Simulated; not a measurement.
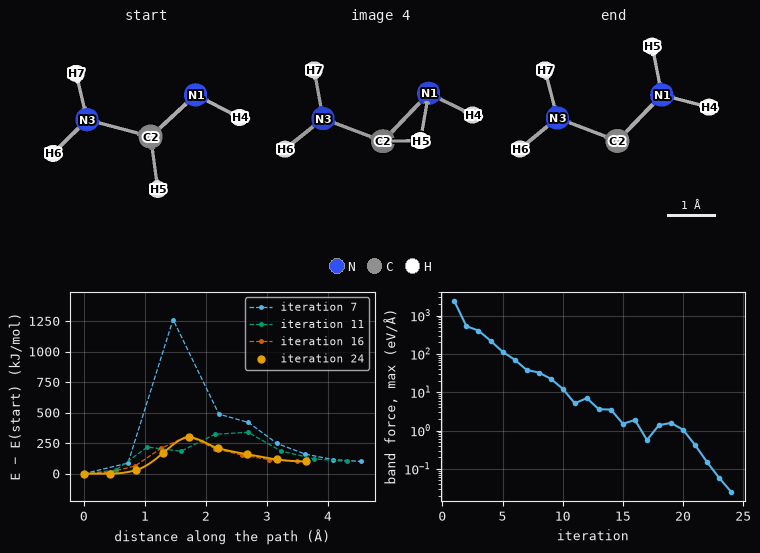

NEB run on CH4N2. Images are numbered from 0 (start) to 8 (end). The plot follows the band through its iterations. Style: ball-and-stick. Shown face on.

All numbers below come from an electronic-structure code, RKS PBE-D4/def2-SVP. Run with 7 movable images; climbing image; force threshold 0.05 eV/Å; iteration limit 60; starting path through a guess of the saddle point.

> How did the profile develop, and is the result final?

The result is final at these settings. The band converged in 24 iterations. The largest component of the band force went from 2400 to 0.025 eV/Å. The climbing image converged on the top of the path. Its vibrational analysis gives one imaginary mode (1489i cm⁻¹), as a transition state must have. The first iteration put the highest image at 35651.2 kJ/mol. Forward barrier 297.5 kJ/mol, backward barrier 197.0 kJ/mol, with image 4 at the top; the reaction energy is +100.5 kJ/mol.

Wall time of the runs: PBE-D4/def2-SVP vibrational analysis, 29 s; PBE-D4/def2-SVP path search (7 atoms), 2.8 min. They ran on one thread of Arm Neoverse V2. This isn't a like-for-like benchmark. The hosts were shared with other jobs. The program was a development build.
